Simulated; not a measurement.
# ClGe4H11O (built from SMILES Cl.[OH][Ge]([GeH3])([GeH3])[GeH3]): search for a transition state

Is there a first-order saddle for this four-centre ligand exchange, which should form Ge1–Cl7, Ge2–H6 and break Ge1–Ge2, H6–Cl7, and which two structures does it connect?

The runs use an electronic-structure code, Gaussian basis; PBE0-D4, def2-SVP first, then def2-TZVP.

152 further runs of the same task are left out: 152 set aside as unsound or not needed. Runs told in other sessions of the task aren't counted.

## (1) The system as given

The guess: 17 atoms, charge 0, spin multiplicity 1.

Atoms are counted from 1 here; the program's logs count them from 0.

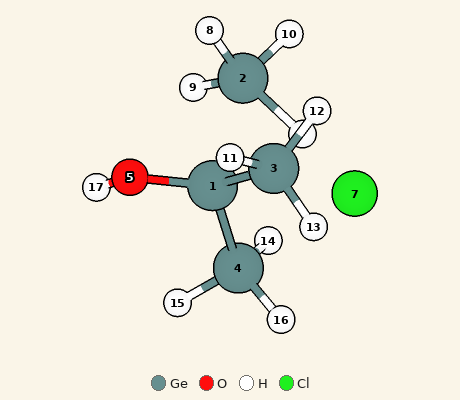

As it starts; germanium teal, oxygen red, hydrogen white, chlorine green; atoms are numbered from 1 in the order of the file.

Coordinates:

```xyz
17
ClGe4H11O
Ge   -0.42050   -0.38210   -0.55800
Ge    1.92730   -0.69360    0.80030
Ge    0.07780    1.53200   -1.96450
Ge   -1.96870   -0.32460    1.34080
O    -0.54160   -1.80020   -1.61190
H     0.97320    0.75450    1.00550
Cl   -0.08130    2.09410    1.11350
H     2.76270   -1.09960   -0.38920
H     1.60260   -2.03610    1.42180
H     3.01270   -0.23150    1.74280
H     0.11540    1.15410   -3.43030
H     1.40790    2.14000   -1.62960
H    -0.99170    2.57730   -1.82230
H    -1.26520   -0.33160    2.66320
H    -2.87310   -1.55460    1.34140
H    -2.89390    0.85150    1.27010
H    -0.84360   -2.64950   -1.29340
```

Distances that are to change: Ge1–Cl7 3.01 Å, Ge2–H6 1.75 Å, Ge1–Ge2 2.73 Å, H6–Cl7 1.71 Å.

## (2) Relaxing the guess with the reacting distances held

hold/in.yaml

```yaml
crystal:
  periodic: [false, false, false]
  atoms:
    - {symbol: Ge, position_ang: [-0.420500, -0.382100, -0.558000]}
    - {symbol: Ge, position_ang: [1.927300, -0.693600, 0.800300]}
    - {symbol: Ge, position_ang: [0.077800, 1.532000, -1.964500]}
    - {symbol: Ge, position_ang: [-1.968700, -0.324600, 1.340800]}
    - {symbol: O, position_ang: [-0.541600, -1.800200, -1.611900]}
    - {symbol: H, position_ang: [0.973200, 0.754500, 1.005500]}
    - {symbol: Cl, position_ang: [-0.081300, 2.094100, 1.113500]}
    - {symbol: H, position_ang: [2.762700, -1.099600, -0.389200]}
    - {symbol: H, position_ang: [1.602600, -2.036100, 1.421800]}
    - {symbol: H, position_ang: [3.012700, -0.231500, 1.742800]}
    - {symbol: H, position_ang: [0.115400, 1.154100, -3.430300]}
    - {symbol: H, position_ang: [1.407900, 2.140000, -1.629600]}
    - {symbol: H, position_ang: [-0.991700, 2.577300, -1.822300]}
    - {symbol: H, position_ang: [-1.265200, -0.331600, 2.663200]}
    - {symbol: H, position_ang: [-2.873100, -1.554600, 1.341400]}
    - {symbol: H, position_ang: [-2.893900, 0.851500, 1.270100]}
    - {symbol: H, position_ang: [-0.843600, -2.649500, -1.293400]}
basis:
  gaussian: {orbitals: def2-SVP}
hamiltonian: {xc: pbe0, dispersion: d4}
relax: {f_tol: 0.04, max_steps: 150, escape_saddle: false, constraints: [{distance: [0, 6]}, {distance: [1, 5]}, {distance: [0, 1]}, {distance: [5, 6]}]}
```

Launch:

```sh
> dft run in.yaml --threads 4 --pin off --events-out ev --progress --plain --max-ram 66560MiB --backend cuda --devices 0, --max-vram 37GiB
```

After this run come: A starting Hessian; Saddle search in the small basis; Saddle search in triple zeta; Vibrations at the point found; Relaxing after a step of 0.30 Å one way along the mode; Relaxing after a step of 0.30 Å the other way along the mode.

Q: Predict the outcome of this session. Wanted: imaginary mode; barrier from the start side; barrier from the end side; energy of the step; pairs that change; zero-point energy at the saddle.

**Answer**, as computed:

```
                       quantity                                                         value
                 imaginary mode                                                     480i cm⁻¹
    barrier from the start side                                                      1.241 eV
      barrier from the end side                                                      1.798 eV
             energy of the step                                                     -0.557 eV
              pairs that change  Ge1–Cl7 formed, Ge2–H6 formed, Ge1–Ge2 broken, H6–Cl7 broken
zero-point energy at the saddle                                                      2.485 eV
```

**Reading.** The point has a single imaginary mode (480i cm⁻¹), as a transition state must. It joins the planned start and end. At PBE0-D4/def2-TZVP the electronic barrier is 1.241 eV, about 48 kT at 298 K, and the step runs 0.557 eV downhill. These are plain relaxations, not an intrinsic reaction coordinate. Lower complexes than these ends may exist.

Time and hardware: 159 of the runs behind this (inputs of 2 to 17 atoms) took 0.15 s to 5.8 min of wall time each (median 6.5 s), on 4 threads of AMD EPYC 7R13, plus one NVIDIA H100 GPU for 99 of the runs. Of these: PBE0-D4/def2-SVP (5 runs, 17 atoms), 6 s to 2.2 min each on 4 threads, plus one NVIDIA H100 GPU for 2 of the runs; PBE0-D4/def2-TZVP relaxation (4 runs, 2 to 15 atoms), 0.5 to 93 s each on 4 threads, plus one NVIDIA H100 GPU for 2 of the runs; PBE0-D4/def2-TZVP vibrational analysis (7 runs, 2 to 17 atoms), 1.1 s to 5.6 min each on 4 threads, plus one NVIDIA H100 GPU for 5 of the runs; PBE0-D4/def2-TZVP (2 runs, 17 atoms), 85 s to 5.8 min each on one NVIDIA H100 GPU, with 4 threads. This isn't a like-for-like benchmark. The hosts and some GPUs were shared, and the program was a development build.
